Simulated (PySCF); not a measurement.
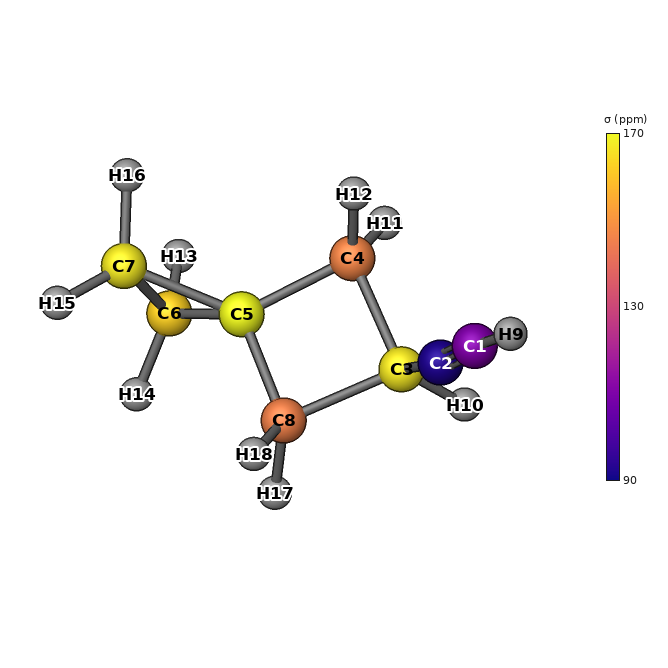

Atoms are coloured by their isotropic NMR shieldings (C only, the others grey). Geometry: a frame of a GFN2-xTB molecular-dynamics simulation, not a minimum. Method: GIAO PBE0/pcSseg-1 NMR shielding, non-relativistic, gas phase (PySCF 2.14.0).

Q: Which C atom is the most shielded (lowest chemical shift)?

A: C5 (170.0 ppm).

Q: Which C atom is the least shielded (highest chemical shift)?

A: C2 (92.5 ppm).

Q: How wide is the range of C shifts?

A: 77.5 ppm.

Give the isotropic NMR shieldings of the C atoms atom by atom.

```tsv
atom	σ (ppm)
C1	110.4
C2	92.5
C3	167.0
C4	146.8
C5	170.0
C6	162.3
C7	167.5
C8	145.8
```

The PBE0/pcSseg-1 NMR shielding run behind this (18 atoms in its input) took 23 s (wall time) on one thread of Intel Xeon Platinum 8488C, with a peak memory of 1 GiB. The host was shared with other jobs, which can slow a run.
